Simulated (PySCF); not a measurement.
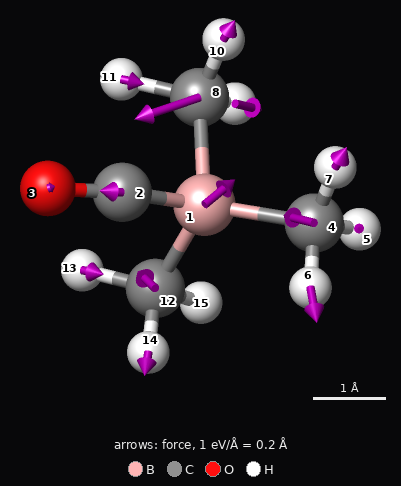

Starting geometry of C4H9BO with the computed forces as purple arrows. Style: ball-and-stick. Shown at a tilt.

The start comes from GFN2-xTB. Its atoms were then displaced at random by about 0.03 Å.

All numbers below come from PBE0-D3(BJ)/def2-SVP geometry optimisation, gas phase in PySCF 2.14.0, density-fitted response routines. 

**Is this structure relaxed? If not, where do the atoms go?**

It isn't relaxed: the largest force vector, on a C atom, is 5.22 eV/Å. The final displacements have little in common with the starting forces (cosine between the two patterns 0.20). Over 9 geometry steps the energy falls by 85.4 kJ/mol. The O atom moves most after the best rigid fit: 0.65 Å. By element the largest moves are O 0.65 Å, C 0.21 Å, H 0.19 Å, B 0.18 Å. Near-neighbour distances that change, for instance: B–C 1.740 → 1.637 Å, B–C 1.480 → 1.562 Å, C–H 1.022 → 1.103 Å, C–H 1.169 → 1.102 Å. Among the angles between lasting bonds that change: C–B–C 122.1° → 105.2°, B–C–O 164.6° → 179.8°, C–B–C 94.9° → 105.4°. Cost: 58 s on 1 thread of Arm Neoverse V1, on a shared host.
